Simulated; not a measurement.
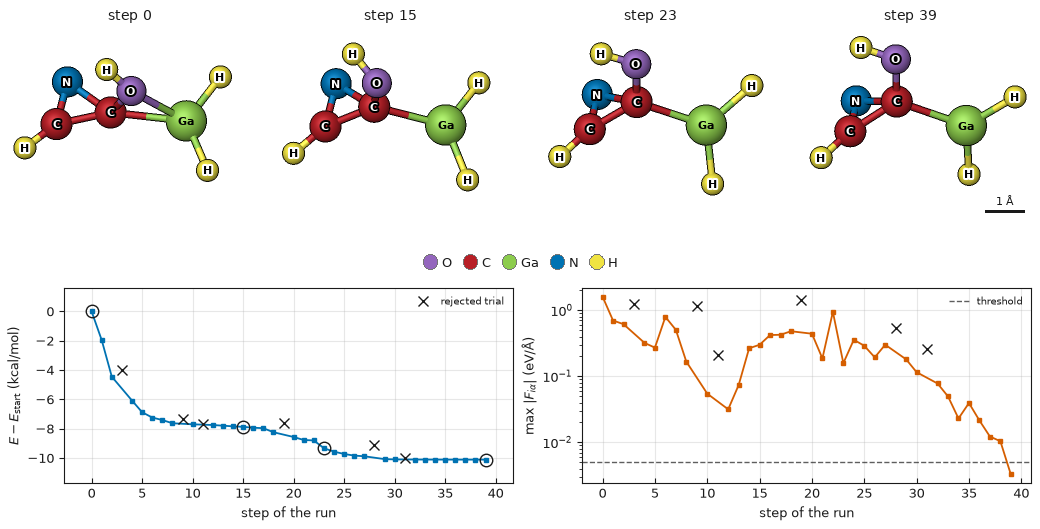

Frames of a relaxation of C2H4GaNO, marked on the history of the run. Style: ball-and-stick. Shown at a tilt.

The start comes from GFN2-xTB.

Theory: RKS PBE0-D4/def2-TZVP.

Input
```yaml
crystal:
  periodic: [false, false, false]
  atoms:
    - {symbol: O, position_ang: [0.082400, 0.089700, 1.103930]}
    - {symbol: C, position_ang: [-0.300220, 0.075380, -0.349960]}
    - {symbol: Ga, position_ang: [1.667880, -0.103010, -0.206780]}
    - {symbol: C, position_ang: [-1.682200, -0.216490, -0.634510]}
    - {symbol: N, position_ang: [-1.408400, 1.012490, -0.676980]}
    - {symbol: H, position_ang: [-0.631240, 0.414160, 1.671470]}
    - {symbol: H, position_ang: [2.537190, 1.174230, -0.157950]}
    - {symbol: H, position_ang: [2.225470, -1.541360, -0.035400]}
    - {symbol: H, position_ang: [-2.490880, -0.905100, -0.713820]}
basis:
  gaussian: {orbitals: def2-TZVP}
hamiltonian: {xc: pbe0, dispersion: d4}
relax: {f_tol: 0.005, max_steps: 150}
```

Launched with:
```bash
dft run in.yaml --threads 4 --pin off --events-out ev --progress --plain --max-ram 10444MiB
```

Question: Describe the path.

Answer: The energy falls by 10.1 kcal/mol in 33 accepted moves (39 points after the start). Largest force component: 1.6 eV/Å at the start, 0.0033 eV/Å at the end. The line search rejected the trial steps at points 3, 9, 11, 19, 28, 31 of the run, counted from 0. The largest move after the best rigid fit is that of H8, 1.69 Å. Largest moves by element: H 1.69 Å, O 0.92 Å, N 0.56 Å, C 0.55 Å, Ga 0.13 Å. Near-neighbour distances that change, for instance: O1–Ga3 2.066 → 2.838 Å, O1–C2 1.503 → 1.391 Å, C2–N5 1.488 → 1.543 Å, C4–H9 1.065 → 1.086 Å. Bond angles that change, for instance: O1–C2–Ga3 71.2° → 114.0°, Ga3–C2–C4 161.6° → 124.9°, Ga3–C2–N5 144.3° → 117.4°. From step 0 to 15: O1 moves most (0.61 Å), energy −7.87 kcal/mol. From step 15 to 23: H8 moves most (0.83 Å), energy −1.46 kcal/mol. From step 23 to 39: H atoms move most (0.63 Å), energy −0.78 kcal/mol.

The PBE0-D4/def2-TZVP relaxation behind this (9 atoms in its input) took 2.2 min of wall time on 4 threads of Arm Neoverse V1. The host was shared with other jobs. The program was a development build.
